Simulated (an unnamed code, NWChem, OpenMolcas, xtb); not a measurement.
## Ligand exchange: C2HBrF2 + HF → C2HF3 + HBr

Gas-phase species: C2HBrF2 `F/C=C(\F)Br`, singlet; HF (hydrogen fluoride), singlet; C2HF3 (trifluoroethylene) `FC=C(F)F`, singlet; HBr (hydrogen bromide), singlet. The partners trade Br for F: C–Br and H–F bonds give way to C–F and H–Br.

Shapes, held fixed at every level: PBE0-D4/def2-TZVP. Programs: unnamed code, NWChem 7.3.0, OpenMolcas 26.06, xtb 6.7.1. A level may come from different programs for different species; with the same settings they agree closely. Electronic energies: no zero-point or thermal term.

```
              level                    kind  ΔE (kJ/mol)  less CCSD(T)/def2-TZVPP
           GFN0-xTB          semi-empirical        -12.5                    -22.7
        HF/def2-SVP            Hartree–Fock        -39.1                    -49.3
      HF/def2-TZVPP            Hartree–Fock        -17.5                    -27.7
  PBE-D4/def2-TZVPP                     GGA         +8.2                     -2.0
      PBE0/def2-SVP           global hybrid        -31.3                    -41.5
B3LYP-D4/def2-TZVPP           global hybrid         +4.0                     -6.2
 wB97X-V/def2-TZVPP  range-separated hybrid         -0.2                    -10.4
 CCSD(T)/def2-TZVPP   coupled cluster or CI        +10.2                      0.0
```

The highest level, CCSD(T)/def2-TZVPP, gives ΔE = +10.2 kJ/mol; the levels span -39.1 to +10.2. They disagree on the sign: 3 of 8 are positive. The column of differences is taken from that level and isn't an error. No measured value is set beside it here. Relativity is left out for Br. Outer-core shells of Br are correlated, in sets that cover them unevenly.

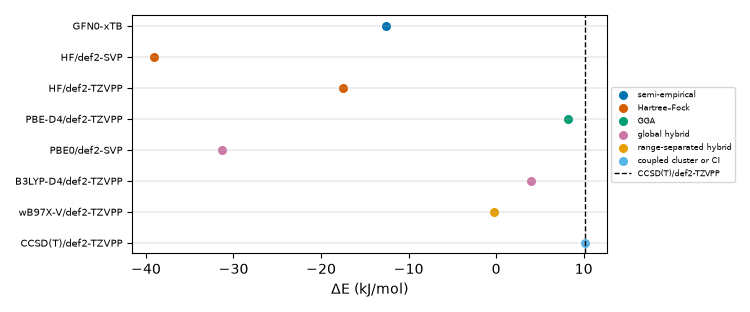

The values of the table, level by level.

Time and hardware: CCSD(T)/def2-TZVPP single point in the unnamed code (4 runs, 2 to 6 atoms), 0.25 s to 4.1 min each on 2 threads. The times give a sense of scale. Some hosts were shared, and the unnamed code was a development build.
